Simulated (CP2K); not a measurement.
# MoO3 (molybdenum trioxide) at PW92/x2c-TZVPall (DKH2, ngrids 4)

Aim: the vertical ionisation energy of MoO3 (molybdenum trioxide) at PW92/x2c-TZVPall (DKH2, ngrids 4), from 2 runs. 

The results are computed with CP2K 2026.2.

1 further run of the same task is left out (set aside as unsound or not needed). Runs told in other sessions of the task aren't counted.

### 1 The structure to begin with

The species is MoO3 (4 atoms), meant as a singlet with charge 0. As SMILES, `[O]=[Mo](=[O])=[O]`. The shape is that of a PBE0-D4/def2-TZVP optimisation.

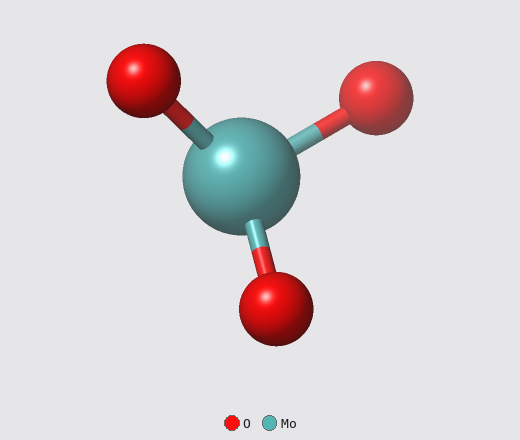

Viewed from a chosen angle; oxygen red, molybdenum teal.

### 2 A single-point energy at PW92/x2c-TZVPall (DKH2, ngrids 4)

The input, molecule.inp:

```
&GLOBAL
  PROJECT_NAME molecule
  RUN_TYPE ENERGY
  PRINT_LEVEL MEDIUM
&END GLOBAL

&FORCE_EVAL
  METHOD Quickstep
  &DFT
    BASIS_SET_FILE_NAME ./x2c_tzvpall.basis
    POTENTIAL_FILE_NAME POTENTIAL
    CHARGE 0
    MULTIPLICITY 1
    &QS
      METHOD GAPW
      EPS_DEFAULT 1.0E-10
    &END QS
    ! real-space grids
    &MGRID
      CUTOFF 220
      REL_CUTOFF 60
      NGRIDS 4
    &END MGRID
    ! isolated system
    &POISSON
      PERIODIC NONE
      POISSON_SOLVER WAVELET
    &END POISSON
    ! self-consistent field
    &SCF
      SCF_GUESS ATOMIC
      EPS_SCF 1.0E-06
      MAX_SCF 50
      &OT ON
        MINIMIZER DIIS
        PRECONDITIONER FULL_ALL
      &END OT
      &OUTER_SCF
        EPS_SCF 1.0E-06
        MAX_SCF 10
      &END OUTER_SCF
    &END SCF
    &XC
      &XC_FUNCTIONAL
        &LDA_X
        &END LDA_X
        &LDA_C_PW
        &END LDA_C_PW
      &END XC_FUNCTIONAL
    &END XC
    &RELATIVISTIC
      METHOD DKH
      DKH_ORDER 2
      TRANSFORMATION ATOM
      POTENTIAL FULL
    &END RELATIVISTIC
    ! extra output
    &PRINT
      &MOMENTS
        PERIODIC F
        REFERENCE COM
        MAX_MOMENT 1
      &END MOMENTS
      &MO_CUBES
        NLUMO 3
        NHOMO -1
        WRITE_CUBE F
      &END MO_CUBES
      &HIRSHFELD OFF
      &END HIRSHFELD
    &END PRINT
  &END DFT
  ! atoms, cell and kinds
  &SUBSYS
    ! vacuum box
    &CELL
      ABC [angstrom] 9.5 9.5 9.5
      PERIODIC NONE
    &END CELL
    &COORD
      O      3.512500     4.387200     5.966950
      Mo     4.342400     4.200500     4.504150
      O      5.987500     3.929400     4.793250
      O      4.135300     5.570600     3.533050
    &END COORD
    &KIND O
      BASIS_SET x2c-TZVPall
      POTENTIAL ALL
    &END KIND
    &KIND Mo
      BASIS_SET x2c-TZVPall
      POTENTIAL ALL
      &POTENTIAL
        9 18 15
        0.50000000 0
      &END POTENTIAL
    &END KIND
  &END SUBSYS
&END FORCE_EVAL
```

Command:

```
$ OMP_NUM_THREADS=1 cp2k.psmp -i molecule.inp -o molecule.out
```

The program printed:

```text
CP2K| version string:                                       CP2K version 2026.2
[...]
 GLOBAL| Method name                                                        CP2K
[...]
 GLOBAL| Run type                                                         ENERGY
[...]
 DFT| Spin restricted Kohn-Sham (RKS) calculation                            RKS
 DFT| Multiplicity                                                             1
[...]
 DFT| Charge                                                                   0
[...]
 FUNCTIONAL| LDA_X:
[...]
 FUNCTIONAL| LDA_C_PW:
[...]
 QS| Method:                                                                GAPW
[...]
 QS| Density cutoff [a.u.]:                                                110.0
[...]
 QS| Relative density cutoff [a.u.]:                                        30.0
[...]
                             - Atoms:                                          4
[...]
                             - Spherical basis functions:                    156
[...]
 Number of electrons:                                                         66
[...]
     1 OT DIIS     0.15E+00    0.8     0.68233390     -4105.0856230592 -4.11E+03
[...]
    13 OT DIIS     0.15E+00    0.6     0.00000017     -4313.6556646014  1.33E-09
  *** SCF run converged in    13 steps ***
[...]
  Overlap energy of the core charge distribution:               0.00000314698551
  Self energy of the core charge distribution:              -1213.96078606184801
  Core Hamiltonian energy:                                  -3485.45079802966302
  Hartree energy:                                             153.70140544954631
  Exchange-correlation energy:                                -19.56016714242180
[...]
                     Mulliken Population Analysis
 #  Atom  Element  Kind  Atomic population                           Net charge
       1     O        1          8.515376                             -0.515376
       2     Mo       2         40.453875                              1.546125
       3     O        1          8.515373                             -0.515373
       4     O        1          8.515376                             -0.515376
 # Total charge                             66.000000                 -0.000000
[...]
  Dipole moment [Debye]
    X= -0.1824632E+01 Y= -0.3857421E+01 Z= -0.2342932E+01  Total=      4.8680909
[...]
 WARNING : did not converge in ot_eigensolver
 number of iterations          299  exceeded maximum
 current gradient / target gradient   7.3135006515124036E-005  /    1.0000000000000001E-005
[...]
 HOMO - LUMO gap [eV] :    1.879489
 ENERGY| Total FORCE_EVAL ( QS ) energy [hartree]          -4313.655664601424178
[...]
```

Wall time 40 s (1 thread of Arm Neoverse V1, shared host); peak memory 0.4 GiB.

### 3 The doublet cation

The input, qs.inp:

```
&GLOBAL
  PROJECT qs
  RUN_TYPE ENERGY
  PRINT_LEVEL MEDIUM
&END GLOBAL

&FORCE_EVAL
  METHOD Quickstep
  &DFT
    BASIS_SET_FILE_NAME ./x2c_tzvpall.basis
    POTENTIAL_FILE_NAME POTENTIAL
    CHARGE 1
    MULTIPLICITY 2
    UKS T
    &QS
      METHOD GAPW
      EPS_DEFAULT 1.0E-10
    &END QS
    ! real-space grids
    &MGRID
      CUTOFF 220
      REL_CUTOFF 60
      NGRIDS 4
    &END MGRID
    ! cluster boundary conditions
    &POISSON
      PERIODIC NONE
      POISSON_SOLVER WAVELET
    &END POISSON
    ! self-consistent field
    &SCF
      SCF_GUESS ATOMIC
      EPS_SCF 1.0E-06
      MAX_SCF 50
      &OT
        MINIMIZER DIIS
        PRECONDITIONER FULL_ALL
      &END OT
      &OUTER_SCF
        EPS_SCF 1.0E-06
        MAX_SCF 8
      &END OUTER_SCF
    &END SCF
    ! functional
    &XC
      &XC_FUNCTIONAL
        &LDA_X
        &END LDA_X
        &LDA_C_PW
        &END LDA_C_PW
      &END XC_FUNCTIONAL
    &END XC
    &RELATIVISTIC
      METHOD DKH
      DKH_ORDER 2
      TRANSFORMATION ATOM
      POTENTIAL FULL
    &END RELATIVISTIC
    &PRINT
      &MOMENTS
        PERIODIC F
        REFERENCE COM
        MAX_MOMENT 1
      &END MOMENTS
      &MO_CUBES
        NLUMO 3
        NHOMO -1
        WRITE_CUBE F
      &END MO_CUBES
      &HIRSHFELD OFF
      &END HIRSHFELD
    &END PRINT
  &END DFT
  ! atoms, cell and kinds
  &SUBSYS
    ! box in angstrom
    &CELL
      ABC 9.5 9.5 9.5
      PERIODIC NONE
    &END CELL
    &COORD
      O      3.512500     4.387200     5.966950
      Mo     4.342400     4.200500     4.504150
      O      5.987500     3.929400     4.793250
      O      4.135300     5.570600     3.533050
    &END COORD
    &KIND O
      BASIS_SET x2c-TZVPall
      POTENTIAL ALL
    &END KIND
    &KIND Mo
      BASIS_SET x2c-TZVPall
      POTENTIAL ALL
      &POTENTIAL
        9 18 15
        0.50000000 0
      &END POTENTIAL
    &END KIND
  &END SUBSYS
&END FORCE_EVAL
```

Command:

```
$ OMP_NUM_THREADS=1 cp2k.psmp -i qs.inp -o qs.out
```

The program printed, shortened:

```text
CP2K| version string:                                       CP2K version 2026.2
[...]
 GLOBAL| Method name                                                        CP2K
[...]
 GLOBAL| Run type                                                         ENERGY
[...]
 DFT| Spin unrestricted (spin-polarized) Kohn-Sham calculation               UKS
 DFT| Multiplicity                                                             2
[...]
 DFT| Charge                                                                   1
[...]
 FUNCTIONAL| LDA_X:
[...]
 FUNCTIONAL| LDA_C_PW:
[...]
 QS| Method:                                                                GAPW
[...]
 QS| Density cutoff [a.u.]:                                                110.0
[...]
 QS| Relative density cutoff [a.u.]:                                        30.0
[...]
                             - Atoms:                                          4
[...]
                             - Spherical basis functions:                    156
[...]
 Number of electrons:                                                         33
[...]
     1 OT DIIS     0.15E+00    1.1     0.35037332     -4083.7833084266 -4.08E+03
[...]
    31 OT DIIS     0.15E+00    1.0     0.00000087     -4313.2381425879 -7.69E-09
  *** SCF run converged in    31 steps ***
[...]
  Overlap energy of the core charge distribution:               0.00000314698551
  Self energy of the core charge distribution:              -1213.96078606184801
  Core Hamiltonian energy:                                  -3485.91287667832285
  Hartree energy:                                             154.26193931572598
  Exchange-correlation energy:                                -19.23146603310638
[...]
                     Mulliken Population Analysis
 #  Atom  Element  Kind  Atomic population (alpha,beta) Net charge  Spin moment
       1     O        1         4.327010     3.935138    -0.262147     0.391872
       2     Mo       2        20.019319    20.194076     1.786606    -0.174757
       3     O        1         4.326953     3.935225    -0.262178     0.391727
       4     O        1         4.326719     3.935561    -0.262280     0.391157
 # Total charge and spin       33.000000    32.000000     1.000000     1.000000
[...]
  Dipole moment [Debye]
    X= -0.1414930E+01 Y= -0.2991991E+01 Z= -0.1815997E+01  Total=      3.7751659
[...]
 HOMO - LUMO gap [eV] :    0.328969
 ENERGY| Total FORCE_EVAL ( QS ) energy [hartree]          -4313.238142587912080
[...]
```

Wall time 85 s (1 thread of Arm Neoverse V1, shared host); peak memory 0.43 GiB.

### 4 Summary of results

Level: PW92/x2c-TZVPall (DKH2, ngrids 4).

| quantity | value |
| --- | --- |
| singlet MoO3: total energy | -4313.65566 Eh |
| singlet MoO3: dipole moment | 4.87 D |
| singlet MoO3: HOMO energy | -7.71 eV |
| singlet MoO3: LUMO energy | -5.84 eV |
| singlet MoO3: HOMO–LUMO gap | 1.88 eV |
| doublet cation: total energy | -4313.23814 Eh |
| doublet cation: HOMO energy (highest over α and β) | -15.38 eV |
| doublet cation: LUMO energy (lowest over α and β) | -15.05 eV |
| doublet cation: ⟨S²⟩ | 0.759 |
| vertical ionisation energy (to the doublet cation) | 11.361 eV |

**Reading.** The vertical ionisation energy comes to 11.36 eV (262 kcal/mol). The negative HOMO energy of the first species, 7.71 eV, lies 3.65 eV below that difference.
